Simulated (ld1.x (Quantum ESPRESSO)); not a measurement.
# A TM potential for Yb, from input to tests

Do these settings give a usable potential? It is generated, then checked for transferability, scattering, ghosts and hardness.

Method: ld1.x (Quantum ESPRESSO) 7.5, LDA (PW92), scalar-relativistic.

## 1. Starting point

The settings as typed:

```
element                 : ytterbium (Yb, Z = 70)
type                    : norm-conserving Troullier–Martins (Kleinman–Bylander form)
frozen core             : [Xe]
valence charge          : 16
reference configuration : 4f14 5d0 6s0 6p0 (charge +2)
partial waves           : 6s (bound, empty): rc 2.15 bohr; 6p (bound, empty): rc 2.65 bohr; 5d (bound, empty): rc 2.60 bohr; 4f (bound): rc 0.75 bohr
local potential         : the f channel
core correction         : a·sin(br)/r model core inside 0.70 bohr
```

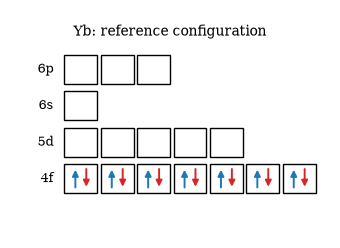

The outer shells as boxes. The arrows follow Hund's rule for the drawing; the calculation itself is spin-unpolarised.

An earlier all-electron run gives the scale for the radii.

All-electron outer shells of the reference configuration (LDA (PW92), scalar-relativistic, ld1.x):

```
shell  level (eV)  outermost node (bohr)  outermost maximum (bohr)
   5s      -70.01                   0.58                      1.07
   5p      -42.42                   0.62                      1.24
   4f      -17.96                      –                      0.49
   6s      -15.26                   1.45                      2.83
   5d      -13.57                   0.70                      1.85
   6p      -10.29                   1.74                      3.58
```

## 2. The generation run

Contents of Yb.in:

```
 &input
   title='Yb', zed=70., rel=1, dft='PW', iswitch=3,
   config='[Xe] 4f14 5d0 6s0 6p0',
   nld=4, rlderiv=2.90, eminld=-3.0, emaxld=5.0, deld=0.02
 /
 &inputp
   pseudotype=2, tm=.true., lloc=3,
   nlcc=.true., rcore=0.70,
   file_pseudopw='Yb.UPF', file_wfcaegen='ae.wfc', file_wfcncgen='nc.wfc', file_beta='beta', file_chi='chi'
 /
4
6S  1  0   0.00   0.00  2.15  2.15  0.0
6P  2  1   0.00   0.00  2.65  2.65  0.0
5D  3  2   0.00   0.00  2.60  2.60  0.0
4F  4  3  14.00   0.00  0.75  0.75  0.0
 &test
   configts(1)='4f14 5d0 6s0 6p0'
 /
```

Command:

```bash
$ ld1.x < Yb.in > Yb.out
```

The output, Yb.out (without the banner and most projector matrices):

```text
     Program LD1 v.7.5
     --------------------------- All-electron run ----------------------------

     Yb
     scalar relativistic calculation

     atomic number is 70.00
     dft =PW   lsd =0 sic =0 latt =0  beta=0.20 tr2=1.0E-14
     Exchange-correlation= PW
                           (   1   4   0   0   0   0   0)
     mesh =1269 r(mesh) =  99.63413 a.u. xmin = -7.00 dx = 0.01250
     1 Ry =  13.60569312 eV, c = 137.03599908

     n l     nl                  e(Ry)          e(Ha)          e(eV)
     1 0     1S 1( 2.00)     -4498.6115     -2249.3057    -61206.7273
     2 0     2S 1( 2.00)      -763.1561      -381.5780    -10383.2673
     2 1     2P 1( 6.00)      -672.9738      -336.4869     -9156.2749
     3 0     3S 1( 2.00)      -172.8033       -86.4017     -2351.1092
     3 1     3P 1( 6.00)      -145.6229       -72.8114     -1981.2999
     4 0     4S 1( 2.00)       -34.8162       -17.4081      -473.6986
     4 1     4P 1( 6.00)       -25.8913       -12.9457      -352.2693
     3 2     3D 1(10.00)      -112.4762       -56.2381     -1530.3171
     5 0     5S 1( 2.00)        -5.1460        -2.5730       -70.0144
     5 1     5P 1( 6.00)        -3.1179        -1.5590       -42.4216
     4 2     4D 1(10.00)       -14.1460        -7.0730      -192.4657
     4 3     4F 1(14.00)        -1.3201        -0.6600       -17.9606
     5 2     5D 1( 0.00)        -0.9972        -0.4986       -13.5681
     6 0     6S 1( 0.00)        -1.1215        -0.5607       -15.2582
     6 1     6P 1( 0.00)        -0.7565        -0.3782       -10.2927

     final scf error:  1.3E-15 reached in  34 iterations

     Etot =  -28100.935796 Ry,  -14050.467898 Ha, -382332.708907 eV

     Ekin =   30620.163595 Ry,   15310.081797 Ha,  416608.549244 eV
     Encl =  -69120.715711 Ry,  -34560.357855 Ha, -940435.246399 eV
     Eh   =   10967.276892 Ry,    5483.638446 Ha,  149217.403789 eV
     Exc  =    -567.660572 Ry,    -283.830286 Ha,   -7723.415541 eV

     normalization and overlap integrals

     s(1S/1S) =  1.000000  <r> =   0.0197  <r2> =    0.0005  r(max) =   0.0125
     s(2S/2S) =  1.000000  <r> =   0.0834  <r2> =    0.0082  r(max) =   0.0708
     s(2P/2P) =  1.000000  <r> =   0.0742  <r2> =    0.0067  r(max) =   0.0572
     s(3S/3S) =  1.000000  <r> =   0.2169  <r2> =    0.0538  r(max) =   0.1997
     s(3P/3P) =  1.000000  <r> =   0.2164  <r2> =    0.0543  r(max) =   0.1972
     s(4S/4S) =  1.000000  <r> =   0.4882  <r2> =    0.2692  r(max) =   0.4557
     s(4P/4P) =  1.000000  <r> =   0.5186  <r2> =    0.3062  r(max) =   0.4790
     s(3D/3D) =  1.000000  <r> =   0.1962  <r2> =    0.0451  r(max) =   0.1595
     s(5S/5S) =  1.000000  <r> =   1.2066  <r2> =    1.6419  r(max) =   1.0661
     s(5P/5P) =  1.000000  <r> =   1.4404  <r2> =    2.3640  r(max) =   1.2386
     s(4D/4D) =  1.000000  <r> =   0.5605  <r2> =    0.3651  r(max) =   0.4912
     s(4F/4F) =  1.000000  <r> =   0.7794  <r2> =    0.8322  r(max) =   0.4851
     s(5D/5D) =  1.000000  <r> =   2.3836  <r2> =    6.6983  r(max) =   1.8478
     s(6S/6S) =  1.000000  <r> =   3.1842  <r2> =   11.3607  r(max) =   2.8264
     s(6P/6P) =  1.000000  <r> =   4.0143  <r2> =   18.1259  r(max) =   3.5841

     ------------------------ End of All-electron run ------------------------

     --------------------- Generating NC pseudopotential ---------------------

      Generating local pot.: lloc=3, matching radius rcloc =   0.7500

      Computing core charge for nlcc:

       r > 0.71 : true rho core
       r < 0.71 : rho core = a sin(br)/r    a=  55.10  b=   3.63

      Integrated core pseudo-charge :  22.06

      Wfc   6S  rcut= 2.174  Using Troullier-Martins method

      Wfc   6P  rcut= 2.655  Using Troullier-Martins method

      Wfc   5D  rcut= 2.590  Using Troullier-Martins method

     ------------------- End of pseudopotential generation -------------------

     [... the all-electron block is printed once more ...]


     Computing logarithmic derivative in   2.91618
     Computing logarithmic derivative in   2.91618
     Computing the partial wave expansion
     R is outside the sphere for l=    0 j= 0.00
     R is outside the sphere for l=    1 j= 0.00
     R is outside the sphere for l=    2 j= 0.00
       no projector for channel:   3

     ---------------------- Testing the pseudopotential ----------------------

     Yb
     scalar relativistic calculation

     atomic number is 70.00   valence charge is 16.00
     dft =PW   lsd =0 sic =0 latt =0  beta=0.20 tr2=1.0E-14
     mesh =1269 r(mesh) =  99.63413 xmin = -7.00 dx = 0.01250

     n l     nl             e AE (Ry)        e PS (Ry)    De AE-PS (Ry)
     4 3     4F   1(14.00)       -1.32008       -1.31963       -0.00045
     3 2     5D   1( 0.00)       -0.99723       -0.99724        0.00000
     1 0     6S   1( 0.00)       -1.12146       -1.12145       -0.00000
     2 1     6P   1( 0.00)       -0.75650       -0.75650       -0.00000

     eps = 3.3E-16  iter = 19

     Etot =  -28100.935796 Ry,  -14050.467898 Ha, -382332.708907 eV
     Etotps =  -301.755871 Ry,    -150.877936 Ha,   -4105.597784 eV

     Ekin =     662.471046 Ry,     331.235523 Ha,    9013.377756 eV
     Encl =   -1101.439681 Ry,    -550.719841 Ha,  -14985.850296 eV
     Ehrt =     236.786279 Ry,     118.393140 Ha,    3221.641451 eV
     Ecxc =     -99.573516 Ry,     -49.786758 Ha,   -1354.766696 eV
     (Ecc =     -50.481512 Ry,     -25.240756 Ha,    -686.835955 eV)

     ---------------------- End of pseudopotential test ----------------------
```

It took 2.5 s on 1 thread of Neoverse-V2, shared host. This counts the later configuration tests of the new file too.

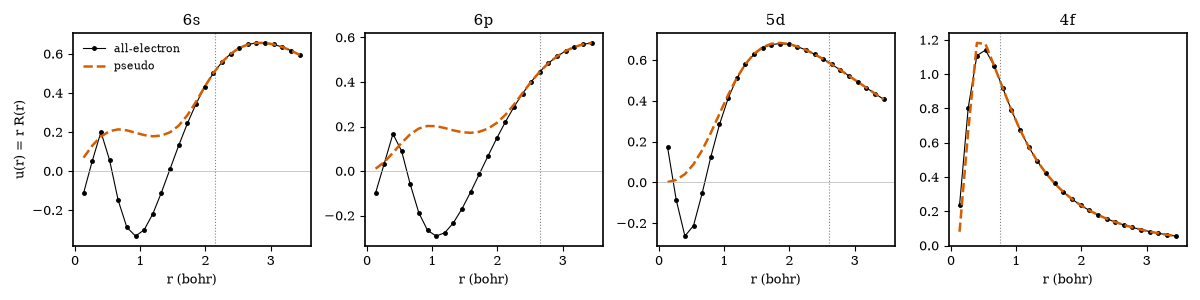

Bound waves of the atom and their pseudo partners (6s, 6p, 5d, 4f), with the matching radii dotted. The curves join 26 sampled radii, too few to resolve the innermost nodes.

(Part 1 of 2 ends here.)
